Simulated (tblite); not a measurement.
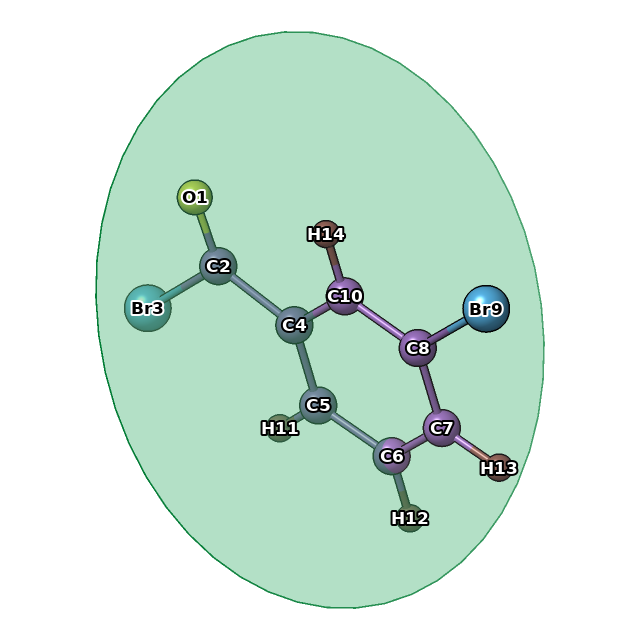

A disc through the centre of mass is drawn in. Depth is shown by fading: the farther an atom, the more it takes the colour of the background. Computed geometry: GFN2-xTB optimisation. A GFN2-xTB frequency run at this geometry shows a minimum.

> Is the plane of the disc a mirror plane of the structure?

No. The point group is Cs, with 1 mirror plane, and this plane isn't one of its mirror planes.

Timing: the GFN2-xTB harmonic vibrations run behind this (14 atoms in its input) took 0.61 s (wall time) on one thread of Arm Neoverse V1, with a peak memory of 0.18 GiB. The host was shared with other jobs, which can slow a run.
